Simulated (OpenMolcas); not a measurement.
## Single-point calculation of SnHClOF2 (part 1 of 2)

SnHClOF2, computed with CASPT2/def2-SVP (OpenMolcas 26.06).

A bond length was changed on purpose from its optimised value.

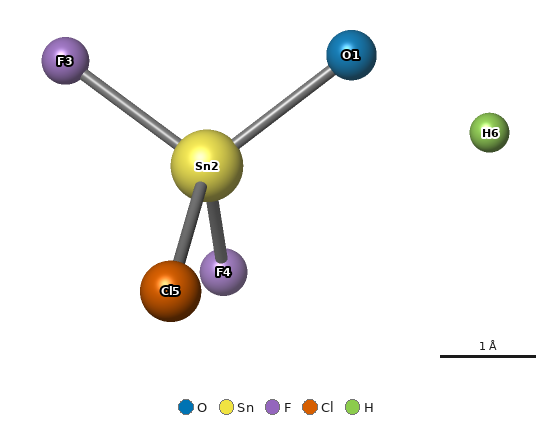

Figure 1. The structure (ball-and-stick view, seen at a tilt; atoms are numbered from 1 in the order of the input). Sticks mark near contacts. Bond lengths as drawn: Cl–Sn 2.28 Å, F–Sn 1.88 to 1.89 Å and O–Sn 1.92 Å.

### Results in brief

| quantity | value |
| --- | --- |
| outcome | converged |
| total energy | −947.564294 hartree |
| CASSCF energy | −946.825722 hartree |
| basis functions | 91 |
| hardware | 1 thread of Intel Xeon @ 2.50GHz (Skylake/Cascade Lake), 96 GiB of memory available, shared host |
| wall time | 13 s |
| peak memory | 0.5 GiB |

### Input
```
&GATEWAY
  BasLib
  $CurrDir
  Coord
  6
  bohr
  O      0.40968884    -0.13881739     2.85601868
  Sn     1.76348864    -1.00733552    -0.40149121
  F      5.03290381    -2.29386106     0.17336347
  F     -0.11811166    -3.67449497    -1.86073773
  Cl     1.90899755     2.23600143    -3.23022225
  H     -2.48498985     1.38063391     2.70703267
  Basis
  def2-SVP
  Group
  NoSym

&SEWARD

&RASSCF
  FileOrb
  $CurrDir/step2.RasOrb
  Spin
  1
  Nactel
  6 0 0
  Inactive
  30
  Ras2
  5
  OrbListing
  Few
  OrbAppear
  Compact

&CASPT2
  IPEA
  0
  Imaginary
  0.1
  Frozen
  12
```

Run as:
```bash
export MOLCAS_MEM=1860
pymolcas step4.input > step4.log
```

### Output
```
--- Start Module: gateway ---

                                              &GATEWAY

                       available to each process: 1.9 GB of memory, 1 thread

 Basis Set     1 Label: O.DEF2-SVP
 Basis set is read from library:.
 basistype.tbl is not found

 Basis Set     2 Label: SN.DEF2-SVP
 Basis set is read from library:.
 basistype.tbl is not found

 Basis Set     3 Label: F.DEF2-SVP
 Basis set is read from library:.
 basistype.tbl is not found

 Basis Set     4 Label: CL.DEF2-SVP
 Basis set is read from library:.
 basistype.tbl is not found

 Basis Set     5 Label: H.DEF2-SVP
 Basis set is read from library:.
 basistype.tbl is not found

++    Symmetry information:
      ---------------------

                    Character Table for C1

                             E
                    a        1  x, y, xy, Rz, z, xz, Ry, yz, Rx, I
--

++    Basis set information:
      ----------------------

      Basis set label: O.DEF2-SVP.........

      Electronic valence basis set:
      ------------------
      Associated Effective Charge   8.000000 au
      Associated Actual Charge      8.000000 au
      Nuclear Model: Point charge

      Shell  nPrim  nBasis  Cartesian Spherical Contaminant
         s       7       3        X
         p       4       2        X
         d       1       1                 X

      Basis set label: SN.DEF2-SVP....ECP.....

      Electronic valence basis set:
      ------------------
      Associated Effective Charge  22.000000 au
      Associated Actual Charge     50.000000 au
      Nuclear Model: Point charge

      Shell  nPrim  nBasis  Cartesian Spherical Contaminant
         s      10       4        X
         p       7       4        X
         d       6       2                 X

      Pseudo Potential specification:
      =======================================

      Number of Core Electrons:  28

      Potential  nTerms
           H       2
         s-H       4
         p-H       6
         d-H       6

      Effective Core Potential specification:
      =======================================

      Basis set label: F.DEF2-SVP.........

      Electronic valence basis set:
      ------------------
      Associated Effective Charge   9.000000 au
      Associated Actual Charge      9.000000 au
      Nuclear Model: Point charge

      Shell  nPrim  nBasis  Cartesian Spherical Contaminant
         s       7       3        X
         p       4       2        X
         d       1       1                 X

      Basis set label: CL.DEF2-SVP.........

      Electronic valence basis set:
      ------------------
      Associated Effective Charge  17.000000 au
      Associated Actual Charge     17.000000 au
      Nuclear Model: Point charge

      Shell  nPrim  nBasis  Cartesian Spherical Contaminant
         s      10       4        X
         p       7       3        X
         d       1       1                 X

      Basis set label: H.DEF2-SVP.........

      Electronic valence basis set:
      ------------------
      Associated Effective Charge   1.000000 au
      Associated Actual Charge      1.000000 au
      Nuclear Model: Point charge

      Shell  nPrim  nBasis  Cartesian Spherical Contaminant
         s       4       2        X
         p       1       1        X
--

++    Molecular structure info:
      -------------------------

                    ************************************************
                    **** Cartesian Coordinates / bohr, angstrom ****
                    ************************************************

     Center  Label                x              y              z                     x              y              z
        1      O1               0.409689      -0.138817       2.856019              0.216798      -0.073459       1.511340
        2      SN2              1.763489      -1.007336      -0.401491              0.933198      -0.533059      -0.212460
        3      F3               5.032904      -2.293861       0.173363              2.663298      -1.213859       0.091740
        4      F4              -0.118112      -3.674495      -1.860738             -0.062502      -1.944459      -0.984660
        5      CL5              1.908998       2.236001      -3.230222              1.010198       1.183241      -1.709360
        6      H6              -2.484990       1.380634       2.707033             -1.315000       0.730600       1.432500

                    ***************************************
                    *    InterNuclear Distances / bohr    *
                    ***************************************

               1 O1            2 SN2           3 F3            4 F4            5 CL5           6 H6
    1 O1       0.000000
    2 SN2      3.632970        0.000000
    3 F3       5.763243        3.560152        0.000000
    4 F4       5.918393        3.575410        5.707598        0.000000
    5 CL5      6.702986        4.306057        6.470150        6.396767        0.000000
    6 H6       3.272628        5.780561        8.743004        7.212556        7.435709        0.000000

                    *******************************************
                    *    InterNuclear Distances / angstrom    *
                    *******************************************

               1 O1            2 SN2           3 F3            4 F4            5 CL5           6 H6
    1 O1       0.000000
    2 SN2      1.922485        0.000000
    3 F3       3.049777        1.883951        0.000000
    4 F4       3.131879        1.892026        3.020331        0.000000
    5 CL5      3.547067        2.278667        3.423856        3.385023        0.000000
    6 H6       1.731800        3.058941        4.626598        3.816720        3.934808        0.000000
--

            Nuclear Potential Energy            363.81223372 au

--- Stop Module: gateway /rc=_RC_ALL_IS_WELL_ ---

--- Start Module: seward ---

                                              &SEWARD

                       available to each process: 1.9 GB of memory, 1 thread

               SEWARD will generate:
                  Multipole Moment integrals up to order  2
                  Kinetic Energy integrals
                  Nuclear Attraction integrals (point charge)
                  One-Electron Hamiltonian integrals modified with ECP contributions
                  Velocity integrals
                  Pseudo Potential integrals
                  Orbital angular momentum around (  1.7898  -0.7472  -0.6897 )
                  Velocity quadrupole around (  1.7898  -0.7472  -0.6897 )
                  Two-Electron Repulsion integrals

                   Integrals are discarded if absolute value <: 1.00E-14
                   Integral cutoff threshold is set to       <: 1.00E-16

            Nuclear Potential Energy            363.81223372 au

      Basis set specifications :
      Symmetry species         a
      Basis functions           91

--- Stop Module: seward /rc=_RC_ALL_IS_WELL_ ---
--- Module seward spent 3 seconds ---

--- Start Module: rasscf ---

                                              &RASSCF

                       available to each process: 1.9 GB of memory, 1 thread

      Header of the ONEINT file:
      --------------------------

      OrdInt status: non-squared

      Cartesian coordinates in angstrom:
      -----------------------------------------------------
      No.  Label        X            Y            Z
      -----------------------------------------------------
       1   O1         0.21679800  -0.07345900   1.51134000
       2   SN2        0.93319800  -0.53305900  -0.21246000
       3   F3         2.66329800  -1.21385900   0.09174000
       4   F4        -0.06250200  -1.94445900  -0.98466000
       5   CL5        1.01019800   1.18324100  -1.70936000
       6   H6        -1.31500000   0.73060000   1.43250000
      -----------------------------------------------------
      Nuclear repulsion energy =  363.81223372

++    Wave function specifications:
      -----------------------------

      Number of closed shell electrons          60
      Number of electrons in active shells       6
      Max number of holes in RAS1 space          0
      Max nr of electrons in RAS3 space          0
      Number of inactive orbitals               30
      Number of active orbitals                  5
      Number of secondary orbitals              56
      Spin quantum number                      0.0
      State symmetry                             1
--

++    Orbital specifications:
      -----------------------

      Symmetry species                           1
                                                 a
      Frozen orbitals                            0
      Inactive orbitals                         30
      Active orbitals                            5
      RAS1 orbitals                              0
      RAS2 orbitals                              5
      RAS3 orbitals                              0
      Secondary orbitals                        56
      Deleted orbitals                           0
      Number of basis functions                 91
--

++    CI expansion specifications:
      ----------------------------

      Number of CSFs                            50
      Number of spin combinations               55
      Number of determinants                   100
      Number of root(s) required                 1
      Root chosen for geometry opt.              1
      CI root used                               1

      highest root included in the CI            1
      max. size of the explicit Hamiltonian     50
--

++    Optimization specifications:
      ----------------------------

      RASSCF algorithm: Conventional
      Maximum number of macro iterations       200
      Maximum number of SX iterations          100
      Threshold for RASSCF energy            1.000E-08
      Threshold for max MO rotation          1.000E-01
      Threshold for max BLB element          1.000E-04
      Level shift parameter                  5.000E-01
      Make Quasi-Newton update
--

      The MO-coefficients are taken from the file:
      step2.RasOrb
      Title: RASSCF average (pseudo-natural) orbitals

      Total molecular charge    0.00

      ************************************************************************************************************************
      *                                            Wave function control section                                             *
      ************************************************************************************************************************

                                         RASSCF iterations: Energy and convergence statistics
                                         ----------------------------------------------------

          iter iter root      energy       change     param      element    value   shift minimum  type update hh:mm:ss
 Nr of preliminary CI iterations:   1
        1   1    5    1  -946.82572205    0.00E+00  -5.01E-05   32  54 1  4.90E-06   0.09   0.00    SX    NO    0:00:00
        2   1    5    1  -946.82572205   -7.54E-10   2.53E-05   28  34 1 -3.40E-06   0.09   0.00    SX    NO    0:00:00
        3   1    4    1  -946.82572205   -2.77E-10   1.33E-05   28  34 1 -2.97E-06   0.09   0.00    SX    NO    0:00:00
        4   1    4    1  -946.82572205   -1.61E-10  -8.31E-06   27  34 1 -2.61E-06   0.09   0.00    SX    NO    0:00:00
      Convergence after  4 iterations
        5   1    4    1  -946.82572205   -1.08E-10  -8.31E-06   27  34 1 -2.29E-06   0.09   0.00    SX    NO    0:00:00

      ************************************************************************************************************************
                                                      Wave function printout:
                       occupation of active orbitals, and spin coupling of open shells (u,d: Spin up or down)
      ************************************************************************************************************************

      Note: transformation to natural orbitals
      has been made, which may change the order of the CSFs.

      printout of CI-coefficients larger than  0.05 for root  1
      energy=    -946.825722
      conf/sym  11111     Coeff  Weight
             1  22200  -0.93929 0.88227
            26  20202   0.10447 0.01091
            30  ud2ud   0.07269 0.00528
            35  02220   0.30984 0.09600

      Natural orbitals and occupation numbers for root  1
      sym 1:   1.795979   1.965889   1.998540   0.205166   0.034427

      ************************************************************************************************************************
      *                                                    Final results                                                     *
      ************************************************************************************************************************

++    Final optimization conditions:
      ------------------------------

      Average CI energy                            -946.82572205
      RASSCF energy for state  1                   -946.82572205
      Super-CI energy                                -0.00000000
      RASSCF energy change                           -0.00000000
      Max change in MO coefficients              -7.297E-06
      Max non-diagonal density matrix element    -8.307E-06
      Maximum BLB matrix element                 -2.288E-06
      (orbital pair  27,  34 in symmetry   1)
      Norm of electronic gradient            4.553E-06
--

      Final state energy(ies):
      ------------------------

::    RASSCF root number  1 Total energy:   -946.82572205

++    Molecular orbitals:
      -------------------

      Pseudonatural active orbitals and approximate occupation numbers

      MOLECULAR ORBITALS FOR SYMMETRY SPECIES 1: a

      INDEX  ENERGY  OCCUPATION COEFFICIENTS ...
          1 -104.8274    2.0000
                69 CL5    1s     ( 0.9940)
          2  -26.2802    2.0000
                41 F3     1s     ( 0.9901)
          3  -26.2733    2.0000
                55 F4     1s     (-0.9902)
          4  -20.6138    2.0000
                 1 O1     1s     ( 1.0012)
          5  -10.5901    2.0000
                69 CL5    1s     (-0.3128)  70 CL5    1s     ( 1.0286)
          6   -8.0647    2.0000
                76 CL5    2py    ( 0.7419)  79 CL5    2pz    (-0.6449)
          7   -8.0618    2.0000
                73 CL5    2px    ( 0.9424)  76 CL5    2py    (-0.2062)  79 CL5    2pz    (-0.1948)
          8   -8.0618    2.0000
                73 CL5    2px    ( 0.2822)  76 CL5    2py    ( 0.6122)  79 CL5    2pz    ( 0.7170)
          9   -5.9773    2.0000
                15 SN2    1s     ( 0.2031)  16 SN2    1s     ( 0.8042)
         10   -4.1706    2.0000
                23 SN2    2py    (-0.3007)  24 SN2    2py    (-0.3562)  27 SN2    2pz    ( 0.3948)  28 SN2    2pz    ( 0.4676)
```
